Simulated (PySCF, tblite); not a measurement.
# C6H15B: changes of charge, part 2 of 4

tblite 0.8.0 and PySCF 2.14.0. Atoms count from 0. The steps go on from the part before.

## 7. Geometry optimisation with GFN2-xTB

This step treats C6H15B+ (doublet).

Job settings and geometry (Å):

```
{"job": {"kind": "relax", "xc": "GFN2-xTB", "basis": "xTB"}, "charge": 1, "multiplicity": 2}
C     -1.574600     1.843900     0.480800
C     -0.176000     1.351600     0.288100
B      0.115700    -0.218900     0.314300
C      1.571000    -0.754400     0.313700
C      2.736000     0.176000     0.098700
C     -1.097000    -1.254500     0.211000
C     -1.470800    -1.412800    -1.270200
H     -1.998400     1.554000     1.463400
H     -2.255400     1.446100    -0.290800
H     -1.661300     2.946000     0.442600
H      0.500100     1.800300     1.052800
H      0.250900     1.697200    -0.649400
H      1.620700    -1.645400    -0.318900
H      1.666500    -1.223900     1.336800
H      3.706200    -0.309500     0.172500
H      2.685100     0.625900    -0.899000
H      2.746600     1.021700     0.807700
H     -1.976000    -0.931900     0.782500
H     -0.792200    -2.230400     0.632300
H     -0.612000    -1.774500    -1.853500
H     -2.297100    -2.132100    -1.383500
H     -1.809700    -0.463700    -1.705900
```

Output:

```text
step      E/eV     max force
  0    -577.56387    1.354
  1    -577.63618    0.409
  2    -577.65694    0.374
  3    -577.68015    0.392
  4    -577.69668    0.329
  5    -577.70684    0.268
  6    -577.71492    0.193
  7    -577.71848    0.152
  8    -577.72207    0.135
  9    -577.72492    0.167
 10    -577.72732    0.133
 11    -577.72918    0.100
 12    -577.73093    0.102
 13    -577.73254    0.106
 14    -577.73401    0.109
 15    -577.73513    0.071
 16    -577.73588    0.065
 17    -577.73644    0.054
 18    -577.73698    0.069
 19    -577.73759    0.072
 20    -577.73817    0.065
 21    -577.73860    0.040
 22    -577.73887    0.048
 23    -577.73911    0.040
 24    -577.73936    0.043
 25    -577.73964    0.041
 26    -577.73995    0.044
 27    -577.74034    0.058
 28    -577.74084    0.053
 29    -577.74136    0.050
 30    -577.74176    0.038
 31    -577.74200    0.028
 32    -577.74217    0.027
 33    -577.74232    0.026
 34    -577.74245    0.023
 35    -577.74255    0.026
 36    -577.74263    0.025
 37    -577.74272    0.023
 38    -577.74282    0.022
 39    -577.74292    0.020
 40    -577.74302    0.023
 41    -577.74313    0.025
 42    -577.74325    0.028
 43    -577.74341    0.032
 44    -577.74359    0.036
 45    -577.74377    0.030
 46    -577.74394    0.031
 47    -577.74410    0.031
 48    -577.74425    0.036
 49    -577.74437    0.032
 50    -577.74445    0.020
 51    -577.74449    0.012
 52    -577.74452    0.013
 53    -577.74456    0.016
 54    -577.74461    0.021
 55    -577.74466    0.021
 56    -577.74472    0.026
 57    -577.74480    0.030
 58    -577.74491    0.029
 59    -577.74506    0.037
 60    -577.74525    0.036
 61    -577.74544    0.036
 62    -577.74564    0.046
 63    -577.74588    0.045
 64    -577.74615    0.051
 65    -577.74642    0.036
 66    -577.74667    0.033
 67    -577.74690    0.034
 68    -577.74715    0.034
 69    -577.74740    0.032
 70    -577.74763    0.030
 71    -577.74779    0.028
 72    -577.74791    0.030
 73    -577.74805    0.031
 74    -577.74818    0.026
 75    -577.74831    0.034
 76    -577.74843    0.026
 77    -577.74861    0.024
 78    -577.74874    0.030
 79    -577.74902    0.037
 80    -577.74923    0.037
 81    -577.74942    0.025
 82    -577.74953    0.019
 83    -577.74960    0.015
 84    -577.74967    0.015
 85    -577.74971    0.012
 86    -577.74974    0.012
 87    -577.74977    0.013
 88    -577.74980    0.012
 89    -577.74985    0.013
 90    -577.74988    0.012
 91    -577.74991    0.011
 92    -577.74993    0.011
 93    -577.74996    0.016
 94    -577.75000    0.019
 95    -577.75004    0.017
 96    -577.75010    0.022
 97    -577.75016    0.022
 98    -577.75023    0.018
 99    -577.75031    0.021
100    -577.75037    0.019
101    -577.75042    0.013
102    -577.75046    0.011
103    -577.75049    0.014
104    -577.75053    0.014
105    -577.75057    0.010
106    -577.75059    0.009
```

Step by step: (not every step is listed)

```
step  energy from step 0 (eV)  largest force (eV/Å)
   0                   0.0000                1.3537
   1                  -0.0723                0.4089
   2                  -0.0931                0.3736
   3                  -0.1163                0.3919
   4                  -0.1328                0.3287
   5                  -0.1430                0.2678
   6                  -0.1511                0.1933
   7                  -0.1546                0.1525
   8                  -0.1582                0.1346
  17                  -0.1726                0.0535
  26                  -0.1761                0.0443
  35                  -0.1787                0.0265
  44                  -0.1797                0.0362
  53                  -0.1807                0.0162
  62                  -0.1818                0.0463
  71                  -0.1839                0.0285
  80                  -0.1854                0.0366
  89                  -0.1860                0.0127
  98                  -0.1864                0.0184
 101                  -0.1866                0.0135
 102                  -0.1866                0.0115
 103                  -0.1866                0.0136
 104                  -0.1867                0.0142
 105                  -0.1867                0.0103
 106                  -0.1867                0.0086
```

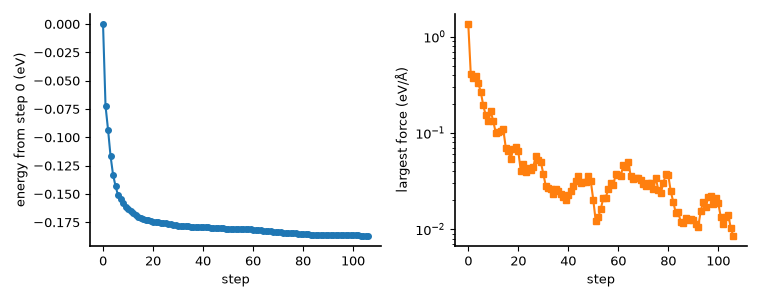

Energy and force, step by step.

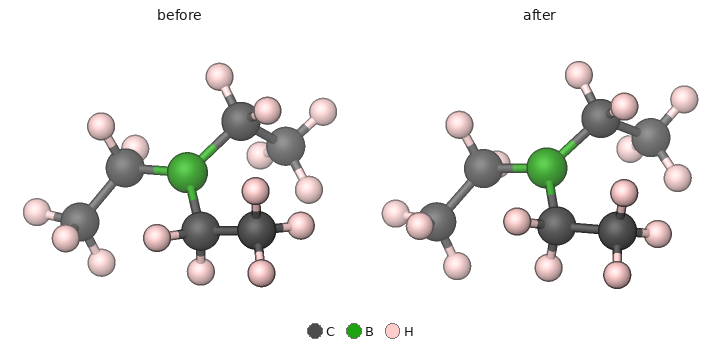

Before and after, at one scale.

Close pairs (by a distance rule), those that changed most:

```
  bond  before (Å)  after (Å)  change (Å)
C3–H13       1.130      1.098      -0.032
 B2–C5       1.598      1.569      -0.029
 C0–H7       1.109      1.087      -0.022
C1–H10       1.115      1.095      -0.020
 C1–B2       1.598      1.616      +0.018
C4–H16       1.104      1.088      -0.015
 C0–H8       1.103      1.089      -0.015
 B2–C3       1.551      1.565      +0.014
```

The final coordinates are the input of the step that follows.

## 8. Harmonic vibrations with GFN2-xTB

Job settings and geometry (Å):

```
{"job": {"kind": "ir", "xc": "GFN2-xTB", "basis": "xTB"}, "charge": 1, "multiplicity": 2}
C     -1.530710     1.820498     0.319961
C     -0.119388     1.306889     0.351799
B      0.128622    -0.288626     0.290629
C      1.630523    -0.726980     0.247207
C      2.760513     0.284282     0.185617
C     -1.115255    -1.243102     0.231527
C     -1.640194    -1.466595    -1.185434
H     -2.092899     1.543629     1.207918
H     -2.068139     1.503444    -0.572203
H     -1.498502     2.913930     0.280237
H      0.383374     1.613870     1.274443
H      0.454029     1.705296    -0.490712
H      1.716754    -1.387206    -0.626366
H      1.787597    -1.353686     1.134466
H      3.729395    -0.215099     0.162892
H      2.695036     0.891526    -0.714474
H      2.758093     0.925826     1.064620
H     -1.950504    -0.929362     0.858549
H     -0.784166    -2.213611     0.624561
H     -0.855205    -1.807232    -1.854758
H     -2.435867    -2.210399    -1.165898
H     -2.074650    -0.556775    -1.598565
```

Output:

```text
mode    cm-1     km/mol
  1      32.4      0.83
  2      44.3      1.49
  3      72.7      1.18
  4     142.4     11.13
  5     171.0      1.35
  6     171.5      3.44
  7     223.9      6.44
  8     238.8     11.25
  9     260.1     62.93
 10     279.6     65.17
 11     374.9     25.19
 12     402.6     24.38
 13     613.4      5.81
 14     633.2      3.00
 15     687.8    125.06
 16     718.4    120.06
 17     860.7    316.71
 18     877.3     25.87
 19     924.1      2.29
 20     930.0      4.44
 21     952.7     56.80
 22     962.7      5.58
 23     990.2     69.61
 24    1027.5     51.69
 25    1049.6     26.46
 26    1062.0    229.96
 27    1105.4     13.28
 28    1138.0     10.60
 29    1163.0     50.67
 30    1179.7      8.21
 31    1190.1     36.21
 32    1199.7     23.81
 33    1230.1     11.95
 34    1348.9     37.10
 35    1352.6    136.69
 36    1370.8     41.06
 37    1385.0     34.76
 38    1393.0     42.12
 39    1399.1    164.84
 40    1400.0     22.51
 41    1440.9    169.35
 42    1443.8      5.27
 43    1448.6     22.35
 44    1460.1     73.31
 45    1462.0     17.27
 46    2893.9     31.80
 47    2900.7      8.14
 48    2913.9     15.92
 49    2936.2      1.84
 50    2940.5      1.48
 51    2947.6     95.93
 52    2997.2      1.22
 53    2999.4      2.76
 54    3001.9     59.06
 55    3015.8     76.88
 56    3023.4     30.85
 57    3029.9     39.57
 58    3038.3     13.18
 59    3054.0      6.24
 60    3056.3     13.32
ZPE 505.803  H(298)-E 537.090  G(298)-E 412.124 kJ/mol  S 419.14 J/(mol K)
```

The strongest bands and the atoms that carry them (share of the mass-weighted mode):

```
cm⁻¹  km/mol                                  atoms
 688   125.1              B2 29 %, C3 10 %, C1 10 %
 718   120.1            H18 31 %, H17 24 %, C5 20 %
 861   316.7     B2 19 %, C3 16 %, C5 13 %, H9 12 %
1062   230.0              C3 24 %, C4 17 %, C1 12 %
1353   136.7  H9 15 %, H11 13 %, H10 12 %, H13 11 %
1399   164.8            H14 14 %, H8 11 %, H16 11 %
1441   169.3                     H15 39 %, H16 35 %
2948    95.9                      H9 73 %, H11 15 %
```

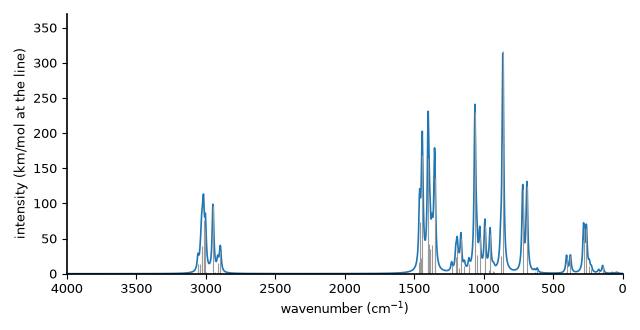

The infrared spectrum from these modes, unscaled. Lines are broadened to a width of 14 cm⁻¹ (Lorentzian).

## 9. Relaxing the molecule at PBE0-D3(BJ)/ma-def2-SVP

This step treats C6H15B+ (doublet).

Settings changed since step 8:

```diff
@@ -1,2 +1,2 @@
-{"job": {"kind": "ir", "xc": "GFN2-xTB", "basis": "xTB"}, "charge": 1, "multiplicity": 2}
+{"job": {"xc": "PBE0", "basis": "ma-def2-SVP", "d3": "d3bj", "grid": 1, "kind": "geom"}, "charge": 1, "multiplicity": 2}
 C     -1.530710     1.820498     0.319961
```

Output:

```text
step   0  E = -261.68606769  max force = 0.046128
step   1  E = -261.69757290  max force = 0.011764
step   2  E = -261.69863517  max force = 0.007169
step   3  E = -261.69863997  max force = 0.009410
step   4  E = -261.69907918  max force = 0.002747
step   5  E = -261.69919016  max force = 0.002459
step   6  E = -261.69940304  max force = 0.001694
step   7  E = -261.69949663  max force = 0.001474
step   8  E = -261.69954238  max force = 0.000574
step   9  E = -261.69956645  max force = 0.000237
step  10  E = -261.69957532  max force = 0.000294
optimisation converged
```

It took 4.4 min on 1 thread of Arm Neoverse V2, shared host; peak memory 0.89 GiB.

Relaxation path:

```
step  energy from step 0 (eV)  largest force component (eV/Å)
   0                   0.0000                          2.3720
   1                  -0.3131                          0.6049
   2                  -0.3420                          0.3686
   3                  -0.3421                          0.4839
   4                  -0.3541                          0.1413
   5                  -0.3571                          0.1264
   6                  -0.3629                          0.0871
   7                  -0.3654                          0.0758
   8                  -0.3667                          0.0295
   9                  -0.3673                          0.0122
  10                  -0.3676                          0.0151
```

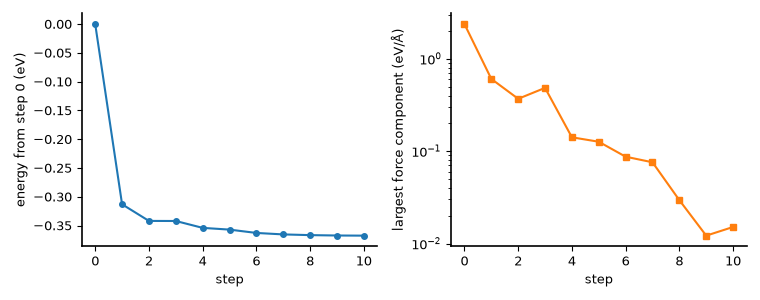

Energy and force, step by step.

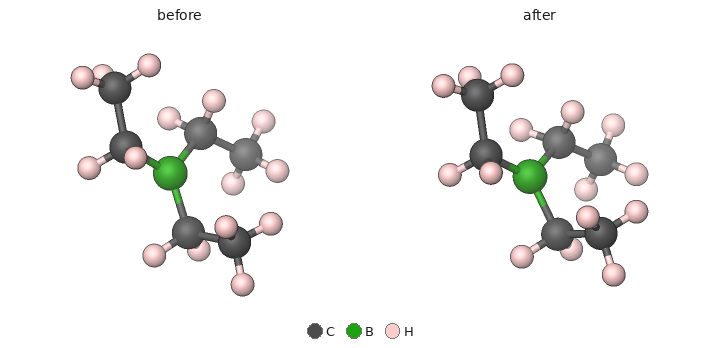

The geometry before (left) and after (right).

Distances of close pairs at the start and the end, largest changes first:

```
  bond  before (Å)  after (Å)  change (Å)
 B2–C5       1.569      1.615      +0.046
 B2–C3       1.565      1.527      -0.039
 C1–B2       1.616      1.645      +0.029
C1–H11       1.094      1.115      +0.020
C1–H10       1.095      1.111      +0.017
C6–H20       1.089      1.106      +0.016
C3–H13       1.098      1.113      +0.016
C5–H18       1.098      1.113      +0.015
```

The next job starts from the end point, and lists it.

```
                         at the end point                value
  point group (found at 0.08 Å tolerance)                   C1
rotational constants (GHz, main isotopes)  2.667, 1.751, 1.197
                                     ⟨S²⟩                0.754
```

## 10. Single point (C6H15B): wB97X-D3(BJ)/ma-def2-TZVP

Geometry: PBE0-D3(BJ)/ma-def2-SVP, that of another charge or spin state.

Job settings and geometry (Å):

```
{"job": {"kind": "sp", "xc": "wB97X", "basis": "ma-def2-TZVP", "d3": "d3bj", "grid": 2}, "charge": 0, "multiplicity": 1}
C     -1.574487     1.862414     0.637122
C     -0.226953     1.240984     0.525913
B      0.165854    -0.337537     0.279264
C      1.594556    -0.873297     0.230269
C      2.750518     0.104995     0.018085
C     -1.224308    -1.136220     0.088854
C     -1.494911    -1.246821    -1.398177
H     -2.110858     1.538496     1.540498
H     -2.194085     1.680492    -0.253476
H     -1.460819     2.958925     0.715245
H      0.405237     1.340828     1.434489
H      0.343338     1.547169    -0.381515
H      1.628877    -1.697871    -0.508037
H      1.704676    -1.397685     1.206073
H      3.716582    -0.415146     0.058378
H      2.686188     0.598752    -0.963210
H      2.769203     0.885607     0.794170
H     -2.078211    -0.749840     0.655969
H     -0.881384    -2.090056     0.547954
H     -0.630173    -1.604398    -1.974456
H     -2.310314    -1.980528    -1.538319
H     -1.850934    -0.301239    -1.833739
```

Output:

```text
coarse grid: 16904 points
cycle   1  E = -262.7528344942  dE =  7.430e-01  |g| = 3.274e-01  |ddm| = 3.079e+00
cycle   2  E = -262.7769230578  dE = -2.409e-02  |g| = 1.930e-01  |ddm| = 6.714e-01
cycle   3  E = -262.7858787992  dE = -8.956e-03  |g| = 4.136e-02  |ddm| = 1.880e-01
cycle   4  E = -262.7864153464  dE = -5.365e-04  |g| = 7.887e-03  |ddm| = 7.811e-02
cycle   5  E = -262.7864333524  dE = -1.801e-05  |g| = 3.062e-03  |ddm| = 1.425e-02
cycle   6  E = -262.7864363681  dE = -3.016e-06  |g| = 4.938e-04  |ddm| = 5.320e-03
final grid: 159040 points
cycle   7  E = -262.7630869178  dE = -7.740e-05  |g| = 3.498e-03  |ddm| = 1.096e-01
cycle   8  E = -262.7630890953  dE = -2.178e-06  |g| = 2.109e-03  |ddm| = 1.309e-02
cycle   9  E = -262.7630901191  dE = -1.024e-06  |g| = 3.148e-04  |ddm| = 2.322e-03
cycle  10  E = -262.7630901557  dE = -3.665e-08  |g| = 7.013e-05  |ddm| = 1.159e-03
cycle  11  E = -262.7630901576  dE = -1.813e-09  |g| = 2.446e-05  |ddm| = 1.733e-04
converged SCF energy = -262.7630901576
```

Run time: 28 s. Hardware: 1 thread of Arm Neoverse V2, shared host; peak memory 1.6 GiB.

## 11. Single point (C₆H₁₅B+ (doublet)): wB97X-D3(BJ)/ma-def2-TZVP

Geometry: PBE0-D3(BJ)/ma-def2-SVP.

Settings changed since step 10:

```diff
@@ -1,2 +1,2 @@
-{"job": {"kind": "sp", "xc": "wB97X", "basis": "ma-def2-TZVP", "d3": "d3bj", "grid": 2}, "charge": 0, "multiplicity": 1}
+{"job": {"kind": "sp", "xc": "wB97X", "basis": "ma-def2-TZVP", "d3": "d3bj", "grid": 2}, "charge": 1, "multiplicity": 2}
 C     -1.574487     1.862414     0.637122
```

Output:

```text
final grid: 159040 points
cycle   1  E = -262.4338062955  dE = -2.647e-02  |g| = 2.037e-01  |ddm| = 5.632e-01
cycle   2  E = -262.4435930996  dE = -9.787e-03  |g| = 1.565e-01  |ddm| = 2.877e-01
cycle   3  E = -262.4560422951  dE = -1.245e-02  |g| = 8.425e-03  |ddm| = 1.246e-01
cycle   4  E = -262.4561557035  dE = -1.134e-04  |g| = 5.007e-03  |ddm| = 1.880e-02
cycle   5  E = -262.4561966688  dE = -4.097e-05  |g| = 1.541e-03  |ddm| = 1.109e-02
cycle   6  E = -262.4562020778  dE = -5.409e-06  |g| = 6.393e-04  |ddm| = 3.522e-03
cycle   7  E = -262.4562027591  dE = -6.813e-07  |g| = 2.085e-04  |ddm| = 1.621e-03
cycle   8  E = -262.4562028210  dE = -6.182e-08  |g| = 8.572e-05  |ddm| = 5.334e-04
cycle   9  E = -262.4562028308  dE = -9.882e-09  |g| = 2.846e-05  |ddm| = 1.731e-04
converged SCF energy = -262.4562028308
```

It took 56 s on 1 thread of Arm Neoverse V2, shared host; peak memory 1.8 GiB.

## 12. Single point (C₆H₁₅B): wB97X-D3(BJ)/ma-def2-TZVP in acetonitrile

Geometry: PBE0-D3(BJ)/ma-def2-SVP.

Job settings and geometry (Å):

```
{"job": {"kind": "sp", "xc": "wB97X", "basis": "ma-def2-TZVP", "d3": "d3bj", "grid": 2, "solvent": "acetonitrile"}, "charge": 0, "multiplicity": 1}
C     -1.590843     1.850031     0.486117
C     -0.165251     1.342991     0.311104
B      0.098249    -0.211336     0.311074
C      1.573541    -0.769005     0.334336
C      2.739207     0.179826     0.087397
C     -1.086014    -1.252811     0.219790
C     -1.471183    -1.418678    -1.259196
H     -2.009817     1.545020     1.458359
H     -2.264402     1.452977    -0.289564
H     -1.651909     2.948725     0.437330
H      0.507038     1.804225     1.059628
H      0.259378     1.703951    -0.649254
H      1.631875    -1.647791    -0.335482
H      1.659069    -1.222018     1.345694
H      3.713706    -0.326470     0.172022
H      2.691477     0.623950    -0.920034
H      2.745349     1.015528     0.804677
H     -1.972513    -0.920441     0.785977
H     -0.790135    -2.236292     0.623899
H     -0.621337    -1.777399    -1.862397
H     -2.289512    -2.144636    -1.388632
H     -1.806693    -0.468600    -1.705129
```

Output:

```text
final grid: 159040 points
cycle   1  E = -262.7995071471  dE = -8.132e-05  |g| = 4.906e-03  |ddm| = 1.171e-01
cycle   2  E = -262.7995148434  dE = -7.696e-06  |g| = 2.572e-03  |ddm| = 2.951e-02
cycle   3  E = -262.7995167383  dE = -1.895e-06  |g| = 6.905e-04  |ddm| = 5.556e-03
cycle   4  E = -262.7995170017  dE = -2.634e-07  |g| = 1.712e-04  |ddm| = 5.041e-03
cycle   5  E = -262.7995170142  dE = -1.252e-08  |g| = 3.699e-05  |ddm| = 7.314e-04
cycle   6  E = -262.7995170149  dE = -7.403e-10  |g| = 9.039e-06  |ddm| = 2.099e-04
converged SCF energy = -262.7995170149
```

Wall time 25 s (1 thread of Arm Neoverse V2, shared host); peak memory 1.8 GiB.

(Part 2 of 4 ends here.)
